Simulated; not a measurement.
## Single-point calculation of K$_{2}$PtCl$_{4}$

- system: K$_{2}$PtCl$_{4}$ (I4/mmm, 7 atoms in the cell)
- method: DFT PBE, scalar-relativistic, plane waves, PAW, spin-polarised

The structure was made by swapping elements on the sites of another compound; it need not be a known phase. It belongs to a series of runs on one base structure; here: K2NiF4 type (I4/mmm, No. 139). Figures and captions count atoms from 1; the log counts them from 0 in places.

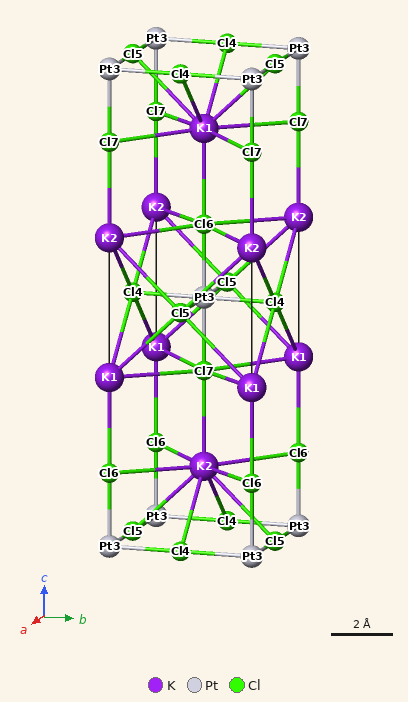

Figure 1. The structure as given in the input (ball-and-stick view of the cell 2 times as large as that of the calculation, set on its symmetry axes, seen slightly off an axis; atoms are numbered from 1 in the order of the input). An atom can appear more than once, as a periodic image.

Key numbers

```json
{"quantity": "outcome", "value": "converged"}
{"quantity": "space group (tolerance 0.01 Å)", "value": "I4/mmm (139)"}
{"quantity": "electrons treated", "value": "64"}
{"quantity": "free energy", "value": "−19925.1094 eV"}
{"quantity": "Fermi energy", "value": "5.052 eV"}
{"quantity": "gap on the k-point mesh", "value": "none (metallic)"}
{"quantity": "net moment of the cell", "value": "0.00 μB"}
{"quantity": "integrated absolute moment", "value": "0.00 μB"}
{"quantity": "pressure", "value": "−0.20 GPa"}
{"quantity": "largest force (length of the vector)", "value": "0.332 eV/Å"}
{"quantity": "hardware", "value": "1 thread of Arm Neoverse N1, 24 GiB of memory available, shared host"}
{"quantity": "wall time", "value": "86 s"}
{"quantity": "peak memory", "value": "0.64 GiB"}
```

Notes

The program warns: some starting moments were not kept. Spin–orbit coupling is left out, which matters for Pt.

Input file
```yaml
crystal:
  lattice:
    - [-2.4837604747, 2.4837604747, 8.1005375263]
    - [2.4837604747, -2.4837604747, 8.1005375263]
    - [2.4837604747, 2.4837604747, -8.1005375263]
  atoms:
    - { symbol: K, position: [0.35377, 0.35377, 0.0] }
    - { symbol: K, position: [0.64623, 0.64623, 0.0] }
    - { symbol: Pt, position: [0.0, 0.0, 0.0], spin: 1.0 }
    - { symbol: Cl, position: [0.5, 0.0, 0.5] }
    - { symbol: Cl, position: [0.0, 0.5, 0.5] }
    - { symbol: Cl, position: [0.15331, 0.15331, 0.0] }
    - { symbol: Cl, position: [0.84669, 0.84669, 0.0] }
basis:
  ecutwfc: 420
kpoints:
  mp_grid: { grid: [6, 6, 6] }
hamiltonian:
  xc: pbe
scf:
  occupations: { method: gaussian, width: 0.1 }
  lower_state_search: "off"
output:
  forces: true
  stress: true
  eigenvalues: true
  populations: true
magnetization:
  spin_polarized: true
```

Launch command:
```bash
dft run input.yaml --threads 1 --pin off --max-ram 2560MiB --backend cpu --events-out ev --progress --plain --runs-dir out
```

Output
```
basis.fft_grid_basis auto: the FFT boxes are laid along the combinations [[1, 0, 1], [0, 1, 1], [0, 0, 1]] of the cell's own vectors, 4.968, 4.968 and 8.829 Å long. The dense box has 36×36×60 points. Along the cell's own vectors, as sized, it would have 60×60×60, 2.78 times as many. Of the 16 symmetry operations that the crystal satisfies within crystal.symmetry.tolerance (time reversal apart; of a slab, those that keep its plane) the dense box along the cell's own vectors carries 16, and the one as laid loses 12 of those. basis.fft_grid_basis: typed keeps the cell's own vectors: state it where this run's energies or levels are differenced outside the engine with another run's, or held beside a run that keeps those vectors.
Engine: dft, aarch64-unknown-linux-gnu
Pseudopotentials: kind: paw
Pseudopotential: K, paw, valence charge 9, recommended cutoff 420 eV (normal), K.paw
Pseudopotential: Pt, paw, valence charge 18, recommended cutoff 420 eV (normal), Pt.paw
Pseudopotential: Cl, paw, valence charge 7, recommended cutoff 420 eV (normal), Cl.paw
Functional definition: PBE
  parameter kappa = 0.804
  parameter beta = 0.06672455060314922
  exchange = pbe_x(kappa = kappa, mu = beta*pi^2/3)
  correlation = pbe_c(beta = beta)
Crystal: 7 atoms, lattice volume = 199.891 Å³
Basis set: ecut = 420 eV, 3927 PW (Γ), FFT grids on a1+a3, a2+a3, a3, exchange–correlation on 72×72×120 points (8 copies of the dense FFT grid, shifted against one another)
Bands: 40, of which v1, the nominal top of the filled ones, is band 32 counted from 1 (31 counted from 0)
Symmetry: 16 space group operations
Space group: I4/mmm (ITA 139), of the structure as read, at distance tolerance 5.8e-5 Å
Magnetic group: BNS 139.531 (UNI 1191), of the structure as read, at distance tolerance 5.8e-5 Å
k-points: 30 of 216
Non-local potential: K, projectors of the file, l = 0: 3, l = 1: 2, l = 2: 2
Non-local potential: Pt, projectors of the file, l = 0: 3, l = 1: 2, l = 2: 2, l = 3: 1
Non-local potential: Cl, projectors of the file, l = 0: 2, l = 1: 2, l = 2: 2
PAW form: soft (Blöchl's): semilocal exchange-correlation on the pseudo side does not see the compensation charge
PAW one-centre angular grid: K, 110 points (default); XC on 64 Gauss nodes
PAW one-centre angular grid: Pt, 590 points (default); XC on 64 Gauss nodes
PAW one-centre angular grid: Cl, 110 points (default); XC on 64 Gauss nodes
Initial density: superposition of atomic densities (chi_scale 0.1, normalization cell, long waves kept (reshape's long-wave potential 0.27 eV rms))
Starting moments: Σ|m| = 1 μB on 1 of 7 sites
Initial wavefunctions: pseudopotential atomic-orbital guess
Functional: x = pbe(κ = 0.804, μ = 0.2195149727645171), c = pbe(β = 0.06672455060314922)
SCF iter   1: F=—  HF=-19928.591146 eV  |F-HF|=—  |Δ(HF+E_count)|=         —  Δρ=3.17e-2 (↑3.17e-2 ↓2.60e-2)  dr2=1.07e1  dr2_m=3.61e-1  M=0.190 μB ∫|m|=0.260 μB  β_m=0.30  ethr=3.10e-3  ⟨swp⟩=9.6  Hψ=11273  notcnv=0
preconditioner: auto → Kerker (q_TF=auto, 2.257 Å⁻¹)  [metal: Δε(μ)=0.035 eV  Ē_g=11.524 eV  σ=0.100 eV  W_gap=0.20  n_scr=32 (ndim 8)  ℏωp=18.9 eV  f_vac=0.059  D(μ)=2.03/eV (n_scr^D=10)]
spin=Collinear: Kerker preconditioning applied to the charge; magnetization (m = ρ↑ − ρ↓) channel mixes plain (no charge-response kernel on spin).
SCF iter   2: F=—  HF=-19927.193389 eV  |F-HF|=—  |Δ(HF+E_count)|=    1.40e0  Δρ=2.22e-2 (↑2.22e-2 ↓1.89e-2)  dr2=5.66e0  dr2_m=2.37e-1  M=0.063 μB ∫|m|=0.152 μB  β_m=0.30  ethr=3.10e-3  ⟨swp⟩=3.9  Hψ=4954  notcnv=0  defer=141
SCF iter   3: F=—  HF=-19925.473239 eV  |F-HF|=—  |Δ(HF+E_count)|=    1.72e0  Δρ=1.13e-2 (↑1.01e-2 ↓1.13e-2)  dr2=1.01e0  dr2_m=1.42e-1  M=0.007 μB ∫|m|=0.096 μB  β_m=0.30  ethr=3.10e-3  ⟨swp⟩=5.0  Hψ=6434  notcnv=0  defer=152
SCF iter   4: F=—  HF=-19925.252658 eV  |F-HF|=—  |Δ(HF+E_count)|=   2.21e-1  Δρ=9.64e-3 (↑8.28e-3 ↓9.64e-3)  dr2=4.86e-1  dr2_m=7.53e-2  M=0.001 μB ∫|m|=0.071 μB  β_m=0.30  ethr=1.58e-3  ⟨swp⟩=4.4  Hψ=3926  notcnv=0  defer=159
SCF iter   5: F=—  HF=-19925.089616 eV  |F-HF|=—  |Δ(HF+E_count)|=   1.63e-1  Δρ=5.97e-3 (↑5.97e-3 ↓4.37e-3)  dr2=5.71e-2  dr2_m=4.00e-2  M=0.000 μB ∫|m|=0.053 μB  β_m=0.30  ethr=7.59e-4  ⟨swp⟩=4.3  Hψ=4379  notcnv=0  defer=156
SCF iter   6: F=—  HF=-19925.098170 eV  |F-HF|=—  |Δ(HF+E_count)|=   8.55e-3  Δρ=4.10e-3 (↑4.10e-3 ↓3.37e-3)  dr2=3.38e-2  dr2_m=2.10e-2  M=0.000 μB ∫|m|=0.040 μB  β_m=0.30  ethr=8.93e-5  ⟨swp⟩=1.4  Hψ=2725  notcnv=0  defer=147
SCF iter   7: F=—  HF=-19925.106574 eV  |F-HF|=—  |Δ(HF+E_count)|=   8.40e-3  Δρ=2.94e-3 (↑2.12e-3 ↓2.94e-3)  dr2=8.47e-3  dr2_m=1.11e-2  M=0.000 μB ∫|m|=0.030 μB  β_m=0.30  ethr=5.29e-5  ⟨swp⟩=2.1  Hψ=4283  notcnv=0  defer=147
Mixer restart at iter 7: flushing history
spin-set hold released at iteration 7 (site moments contracting): the magnetisation degrees of freedom join the quasi-Newton model from the next iteration; the mixer history was flushed
SCF iter   8: F=—  HF=-19925.107765 eV  |F-HF|=—  |Δ(HF+E_count)|=   1.19e-3  Δρ=2.04e-3 (↑1.65e-3 ↓2.04e-3)  dr2=5.92e-3  dr2_m=5.86e-3  M=0.000 μB ∫|m|=0.023 μB  β_m=0.65  ethr=1.32e-5  ⟨swp⟩=1.1  Hψ=2320  notcnv=0  defer=144
SCF iter   9: F=—  HF=-19925.109411 eV  |F-HF|=—  |Δ(HF+E_count)|=   1.65e-3  Δρ=2.24e-4 (↑2.18e-4 ↓2.24e-4)  dr2=2.48e-3  dr2_m=2.21e-5  M=0.000 μB ∫|m|=0.003 μB  β_m=0.82  ethr=9.25e-6  ⟨swp⟩=1.6  Hψ=2654  notcnv=0  defer=144
SCF iter  10: F=—  HF=-19925.109304 eV  |F-HF|=—  |Δ(HF+E_count)|=   1.07e-4  Δρ=1.48e-4 (↑1.27e-4 ↓1.48e-4)  dr2=1.29e-3  dr2_m=4.59e-6  M=-0.000 μB ∫|m|=0.000 μB  β_m=0.91  ethr=3.88e-6  ⟨swp⟩=1.0  Hψ=2256  notcnv=0  defer=144
SCF iter  11: F=—  HF=-19925.109214 eV  |F-HF|=—  |Δ(HF+E_count)|=   9.01e-5  Δρ=5.68e-5 (↑5.68e-5 ↓5.32e-5)  dr2=9.04e-5  dr2_m=1.86e-6  M=-0.000 μB ∫|m|=0.001 μB  β_m=0.96  ethr=2.02e-6  ⟨swp⟩=2.1  Hψ=3395  notcnv=0  defer=144
SCF iter  12: F=—  HF=-19925.109414 eV  |F-HF|=—  |Δ(HF+E_count)|=   2.01e-4  Δρ=2.31e-5 (↑2.29e-5 ↓2.31e-5)  dr2=1.70e-5  dr2_m=3.35e-8  M=-0.000 μB ∫|m|=0.000 μB  β_m=0.98  ethr=1.41e-7  ⟨swp⟩=2.0  Hψ=3209  notcnv=0  defer=144
SCF iter  13: F=—  HF=-19925.109409 eV  |F-HF|=—  |Δ(HF+E_count)|=   5.38e-6  Δρ=9.41e-6 (↑8.61e-6 ↓9.41e-6)  dr2=1.33e-6  dr2_m=4.12e-8  M=0.000 μB ∫|m|=0.000 μB  β_m=0.99  ethr=2.65e-8  ⟨swp⟩=2.0  Hψ=3086  notcnv=0  defer=144
iter 14 did not close the SCF: its close was put off for a magnetic moment that had not settled (scf_convergence_deferred on its scf_iter line)
SCF iter  14: F=-19925.109409 eV  HF=-19925.109409 eV  |F-HF|=1.39e-7  |Δ(HF+E_count)|=   4.07e-7  Δρ=2.58e-6 (↑2.55e-6 ↓2.58e-6)  dr2=7.74e-8  dr2_m=1.36e-9  M=0.000 μB ∫|m|=0.000 μB  β_m=0.99  ethr=1.56e-10  ⟨swp⟩=13.7  Hψ=13118  notcnv=0
iter 15 did not close the SCF: its close was put off for a magnetic moment that had not settled (scf_convergence_deferred on its scf_iter line)
SCF iter  15: F=-19925.109409 eV  HF=-19925.109409 eV  |F-HF|=1.04e-8  |Δ(HF+E_count)|=   1.54e-7  Δρ=6.53e-7 (↑6.24e-7 ↓6.53e-7)  dr2=3.21e-9  dr2_m=1.62e-10  M=-0.000 μB ∫|m|=0.000 μB  β_m=1.00  ethr=1.21e-10  ⟨swp⟩=2.9  Hψ=7802  notcnv=0
SCF iter  16: F=-19925.109409 eV  HF=-19925.109409 eV  |F-HF|=9.02e-10  |Δ(HF+E_count)|=   1.10e-8  Δρ=1.76e-7 (↑1.76e-7 ↓1.74e-7)  dr2=3.31e-10  dr2_m=7.54e-12  M=-0.000 μB ∫|m|=0.000 μB  ethr=5.02e-12  ⟨swp⟩=1.1  Hψ=6495  notcnv=0
WARN: the starting moments were not kept: the SCF closed with an absolute magnetisation of 2.6e-6 μB, where they sum to 1 μB in size (1 site). That is at most 0.1 of that sum. Measured as dr2_m measures the in/out step, that magnetisation stands 1.1e-12 eV from none, at or under the dr2_threshold of 1.0e-7 eV: it is no larger than a step whose dr2_m would equal this threshold. The system may hold no moment; this SCF shows only that its start led to no more than that. To try another start: raise the starting moments (crystal.atoms[].spin, magnetization.per_species, magnetization.initial_magnetization, or on a non-collinear deck that types none of these the spinor_matrix: blocks that start its atoms; where the total moment is fixed, keep their sum and leave initial_magnetization as it is; typed ones take the place of any that the run laid by itself, positive ones on a crystal's lanthanoids without a Hubbard term where scf.initial_density.shell_occupations: [] is typed) or, if the notice of its spin-set hold's release reads "site moments contracting" or "site moments show no strong build", lengthen the hold (scf.mixing.spin_hold: { on: { confirm: 4 } }). Each may lead to a state that holds a moment. A second SCF, from the converged charge density, with the starting moments and any scf.initial_density.shell_occupations laid on it anew, would have followed, and was not run: the deck does not ask for one (magnetization.retry_lost_moments is false, the default). To let it run, set magnetization.retry_lost_moments: true and run the deck again, where that key's refused combinations let it; where memory then withholds it, that run's warning says so.
SCF 1 converged in 16 iterations: F = -19925.109409 eV  dr2 = 3.31e-10
  greatest PAW one-centre occupation: 1.000 electrons in one spin orbital (limit 2), on the Pt atom at site 2 (counted from 0), in its partial waves of l = 0
```

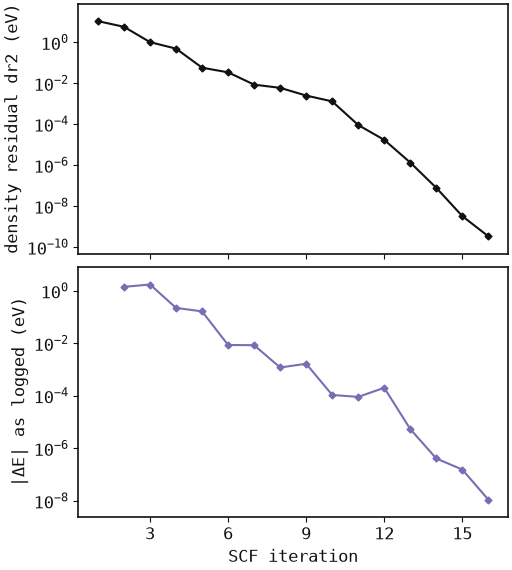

Figure 2. Convergence of the self-consistent field: density residual dr2 and size of the energy change against the SCF iteration. The residual falls at every step.

```
SCF converged after 16 iterations
Magnetization: -0.0000 μB (32.0000 up, 32.0000 down)
Absolute magnetization: 0.0000 μB (∫|ρ↑−ρ↓|, with the PAW one-centre terms)
Spin contamination: 0.0000 ħ² per cell (⟨S²⟩ above its minimum at these occupations)
Per-site moments (μB) at R_I (Å): [(-3.3700946155265144e-9, 1.339662845830731), (-3.370094644824144e-9, 1.3396628458307318), (-6.977371111433172e-7, 1.02455119581375), (1.848624797829261e-7, 1.02455119581375), (1.848624798401069e-7, 1.02455119581375), (1.102274342498278e-7, 1.0245620617295688), (1.1022743416296461e-7, 1.024562061729568)]
Free energy (F): -19925.109409 eV
Harris-Foulkes:  -19925.109409 eV  (|F-HF|=9.02e-10)
Internal energy: -19925.109408 eV  (E = F + TS)
E sigma→0 (E₀):  -19925.109409 eV
Entropy (-TS):   -0.000002 eV (-0.000 meV/atom)
Fermi energy:    5.052101 eV
--- Per-component energies (eV) ---
  E_band       = -718.516566
  E_kinetic    = 1789.481467
  E_local      = -6290.898186  (includes V_loc(G=0)·N_el)
  E_nonlocal   = 341.179542
  E_hartree    = 2447.283904
  E_xc         = -959.735317
  E_vxc        = -1119.446609  (∫ρ·V_xc dr)
  E_paw        = -13654.929728  (= ΣΔE_a)
  E_vpaw       = -333.401575  (= ΣTr[D̂ρ^β])
  E_aug_tail   = 0.000569  (compensation charges beyond the density's cutoff)
  E_ewald      = -3597.491659
  E_smearing   = -0.000002  (= −TS)
  E_closure    = 0.000000  (closes the sum)
  Σ components = -19925.109409   (vs F -19925.109409, Δ=0.00e0)
--- Forces (eV/Å), atoms counted from 1 ---
  atom   1  K      0.00000000     0.00000000     0.33165676
  atom   2  K      0.00000000     0.00000000    -0.33165676
  atom   3  Pt    -0.00000000     0.00000000     0.00000000
  atom   4  Cl     0.00000000     0.00000000    -0.00000000
  atom   5  Cl     0.00000000     0.00000000    -0.00000000
  atom   6  Cl     0.00000000     0.00000000    -0.14699714
  atom   7  Cl     0.00000000     0.00000000     0.14699714
  max |Σ_I F_I| component: 2.78e-17 eV/Å
--- Stress (GPa, compression-positive) ---
        0.878865       0.000000       0.000000
        0.000000       0.878865      -0.000000
       -0.000000      -0.000000      -2.372344
  P = ⅓ Tr σ = -0.2049 GPa (-2.049 kbar)
--- Band table (eV; the first three rows and the last of 60) ---
  k-point 0 ↑: bands = ["-93.0397", "-47.4334", "-47.2458", "-47.2458", "-25.5407", "-25.5381", "-11.0877", "-10.4735", "-10.4607", "-10.3785", "-9.0165", "-9.0165", "-9.0086", "-9.0086", "-8.9913", "-8.9706", "-0.7098", "-0.0299", "-0.0299", "0.2697", "0.8940", "0.8940", "1.7700", "1.7814", "1.7814", "1.9161", "2.1058", "2.1058", "2.3635", "3.0405", "3.0511", "3.0511", "3.8501", "6.7208", "8.1145", "9.6110", "9.8461", "9.8520", "10.0348", "10.7721"]
  k-point 1 ↑: bands = ["-93.0397", "-47.4334", "-47.2459", "-47.2459", "-25.5401", "-25.5380", "-10.9829", "-10.4720", "-10.4682", "-10.4003", "-9.0229", "-9.0069", "-9.0029", "-8.9946", "-8.9840", "-8.9788", "-0.8841", "-0.4218", "-0.3367", "0.1374", "0.5529", "0.8843", "0.9478", "1.5437", "1.6357", "1.9684", "1.9960", "2.0323", "3.0859", "3.1711", "3.1828", "4.2567", "4.6239", "7.4879", "8.5704", "9.6524", "10.2237", "10.2765", "10.4530", "11.1052"]
  k-point 2 ↑: bands = ["-93.0397", "-47.4334", "-47.2460", "-47.2460", "-25.5389", "-25.5379", "-10.7454", "-10.4697", "-10.4477", "-10.4421", "-9.0358", "-9.0109", "-9.0106", "-8.9927", "-8.9872", "-8.9870", "-1.7543", "-0.8977", "-0.5346", "0.0183", "0.0236", "0.1482", "0.8290", "1.3014", "1.4976", "2.0915", "2.1866", "2.3814", "3.5237", "3.5327", "3.7234", "5.3267", "6.1405", "9.0405", "9.5612", "9.6803", "10.0336", "10.4973", "10.7154", "11.2048"]
  k-point 29 ↓: bands = ["-93.0397", "-47.4334", "-47.2458", "-47.2458", "-25.5400", "-25.5388", "-11.1062", "-10.4917", "-10.4051", "-10.3785", "-9.0201", "-9.0201", "-9.0159", "-9.0050", "-9.0050", "-8.9707", "-0.5876", "-0.0310", "-0.0310", "0.2449", "0.9496", "0.9496", "1.6647", "1.6648", "1.6648", "1.7732", "2.1027", "2.1027", "2.3636", "3.0405", "3.1306", "3.1306", "3.9234", "7.5435", "7.9123", "8.7205", "9.0788", "9.9962", "10.8769", "10.9867"]
--- Löwdin populations: 7 sites ---
  site symbol       q [e]    m [muB]
     0      K      8.2377    -0.0000
     1      K      8.2377    -0.0000
     2     Pt     17.4031    -0.0000
     3     Cl      7.4107     0.0000
     4     Cl      7.4107     0.0000
     5     Cl      7.5134     0.0000
     6     Cl      7.5134     0.0000
  spilling = 0.004270 (of n_electrons = 64.000000)
```

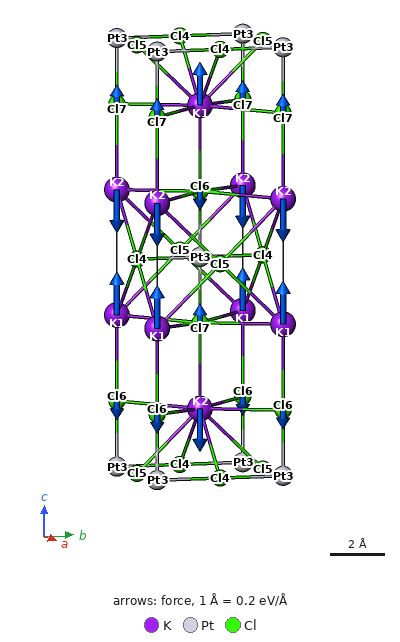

Figure 3. Forces on the atoms as blue arrows (ball-and-stick view of the cell 2 times as large as that of the calculation, set on its symmetry axes, seen slightly off an axis; atoms are numbered from 1 in the order of the input). The largest act on K1, K2 (0.33 eV/Å); Cl6, Cl7 (0.15 eV/Å). The geometry is not a stationary point of this energy.

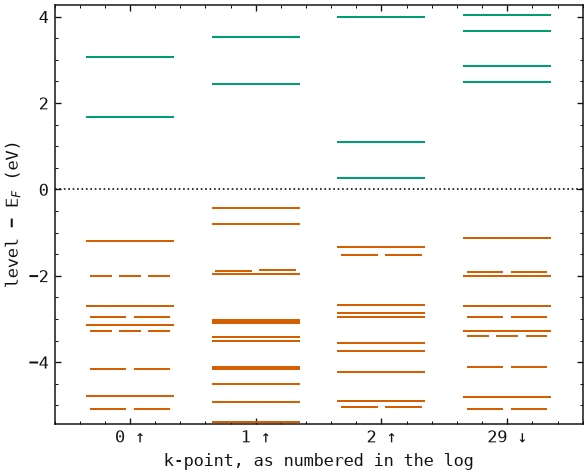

Figure 4. Kohn–Sham levels near the Fermi level (dotted) at the few k-points that the log prints; levels within 0.02 eV of each other stand side by side. The system is metallic on the full mesh.
